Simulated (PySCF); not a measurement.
# NMR shielding calculation, with input and output: C$_{3}$H$_{12}$O$_{2}$Si$_{2}$

C$_{3}$H$_{12}$O$_{2}$Si$_{2}$, computed with GIAO PBE0/3-21G NMR shielding, non-relativistic, gas phase (PySCF 2.14.0).

Some settings of this run were made unusual or wrong on purpose. The geometry comes from this level: GFN2-xTB, altered.

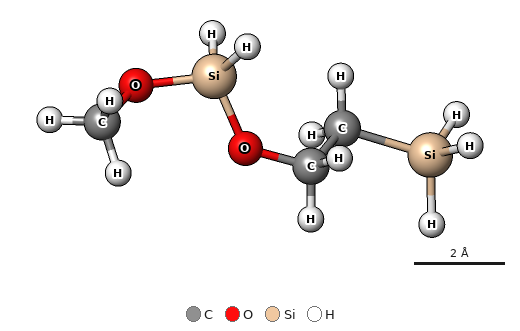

Fig. 1: The input geometry (ball-and-stick view, seen at a tilt). Bond lengths as drawn: C–C 1.67 Å, C–H 1.20 to 1.21 Å, C–O 1.53 to 1.54 Å, C–Si 2.09 Å, H–Si 1.60 to 1.62 Å and O–Si 1.77 to 1.78 Å.

Outcome

| quantity | value |
| --- | --- |
| outcome | converged |
| total energy | −845.799311 hartree |
| HOMO | −7.31 eV |
| LUMO | 0.62 eV |
| dipole moment | 1.61 D |
| isotropic shielding, C | 119.5 to 164.3 ppm |
| isotropic shielding, O | 235.3 to 269.0 ppm |
| isotropic shielding, Si | 454.6 to 499.9 ppm |
| isotropic shielding, H | 25.4 to 28.8 ppm |
| hardware | 1 CPU thread, shared host |
| wall time | 11 s |
| peak memory | 0.56 GiB |

What went wrong

Some settings of this run were drawn to be unusual or wrong. It converged; results that depend on the unusual settings are not reference values.

Input
```
{"job": {"kind": "nmr", "xc": "PBE0", "basis": "3-21G", "pop": false, "scf": {"max_cycle": 67}}, "charge": 0, "multiplicity": 1}
C     -4.180194     0.217120    -0.461080
O     -3.243720    -0.011051     0.733494
Si    -1.591094    -0.652385     0.779112
O     -0.562635     0.415155    -0.212246
C      0.939452     0.305276    -0.527860
C      1.891514     0.200394     0.841287
Si     3.933875     0.122801     0.409080
H     -3.654577     0.895590    -1.301204
H     -4.499408    -0.833125    -0.952683
H     -5.163354     0.775513    -0.057801
H     -1.484041    -2.160304     0.207799
H     -1.326406    -0.551047     2.353872
H      1.226438     1.288683    -1.162909
H      1.126349    -0.662207    -1.225511
H      1.559952    -0.778724     1.451739
H      1.645685     1.139102     1.547118
H      4.387137     1.467596    -0.352756
H      4.749249    -0.019813     1.789166
H      4.234993    -1.148398    -0.533465
```

The first line tells a small driver script what to run in PySCF; the rest is the geometry in Å.

Command:
```bash
OMP_NUM_THREADS=1 python <driver script> task.json out
```

Log
```
final grid: 144360 points
cycle   1  E = -845.6285222469  dE = -1.017e+00  |g| = 9.091e-01  |ddm| = 3.532e+00
cycle   2  E = -845.1666139012  dE =  4.619e-01  |g| = 1.746e+00  |ddm| = 2.627e+00
cycle   3  E = -845.7975660258  dE = -6.310e-01  |g| = 7.481e-02  |ddm| = 1.932e+00
cycle   4  E = -845.7981958784  dE = -6.299e-04  |g| = 6.505e-02  |ddm| = 1.572e-01
cycle   5  E = -845.7992702599  dE = -1.074e-03  |g| = 1.284e-02  |ddm| = 6.696e-02
cycle   6  E = -845.7993064018  dE = -3.614e-05  |g| = 4.772e-03  |ddm| = 1.545e-02
cycle   7  E = -845.7993107798  dE = -4.378e-06  |g| = 1.222e-03  |ddm| = 5.248e-03
cycle   8  E = -845.7993111804  dE = -4.006e-07  |g| = 2.272e-04  |ddm| = 1.494e-03
cycle   9  E = -845.7993111932  dE = -1.281e-08  |g| = 9.433e-05  |ddm| = 2.860e-04
cycle  10  E = -845.7993111957  dE = -2.528e-09  |g| = 1.169e-05  |ddm| = 1.019e-04
cycle  11  E = -845.7993111957  dE = -3.320e-11  |g| = 3.460e-06  |ddm| = 1.560e-05
converged SCF energy = -845.7993111957

GIAO shielding tensors (ppm)
atom      isotropic    diamagn.    paramagn.     s11        s22        s33       span
  0 C      133.861     242.566    -108.705    108.928    112.367    180.288     71.361
  1 O      268.953     388.779    -119.826    196.929    280.848    329.082    132.153
  2 Si     454.607     872.005    -417.399    428.888    449.984    484.948     56.060
  3 O      235.271     391.957    -156.687    173.375    212.614    319.823    146.448
  4 C      119.531     243.507    -123.975     85.110    111.262    162.221     77.111
  5 C      164.330     249.475     -85.145    145.707    160.979    186.305     40.598
  6 Si     499.862     873.804    -373.942    478.100    492.800    528.685     50.584
  7 H       26.292      27.583      -1.291     22.140     25.696     31.041      8.901
  8 H       26.528      25.720       0.808     23.343     24.743     31.499      8.155
  9 H       26.125      24.621       1.504     22.715     24.308     31.353      8.638
 10 H       25.440      29.049      -3.609     21.677     24.043     30.599      8.922
 11 H       25.371      29.017      -3.646     21.300     24.656     30.159      8.858
 12 H       25.758      29.147      -3.389     20.822     27.121     29.332      8.509
 13 H       26.012      29.776      -3.764     21.194     27.557     29.285      8.092
 14 H       28.796      30.125      -1.328     24.256     29.565     32.568      8.312
 15 H       28.074      29.298      -1.224     23.886     28.176     32.158      8.272
 16 H       26.868      26.383       0.485     24.005     25.366     31.233      7.227
 17 H       26.793      25.380       1.414     23.981     24.918     31.482      7.501
 18 H       26.942      26.805       0.137     24.025     25.704     31.098      7.073
```

Hardware: one thread of Intel Xeon Platinum 8488C. The machine was shared with other jobs.
